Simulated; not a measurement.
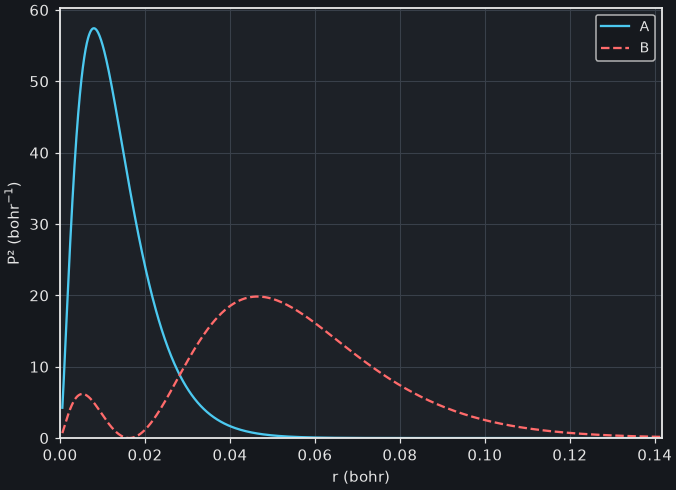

The Np⁸⁹⁺ ion; electrons: [He] 2s2. All numbers are computed, not measured: scalar-relativistic Kohn-Sham, SCAN, spin-unpolarised, spherical densities, finite nucleus (the in-house radial solver).

The plot shows the radial probability densities P² of 2s and 1s.

Which curve belongs to which orbital?

Answer. A is 1s; B is 2s. 1s: outer maximum at 0.00796 bohr, ⟨r⟩ = 0.0134 bohr, 0 nodes, eigenvalue −131.7 keV; 2s: outer maximum at 0.0465 bohr, ⟨r⟩ = 0.0545 bohr, 1 node, eigenvalue −33.21 keV.

The run behind this took 0.04 s on one thread (processor not recorded).
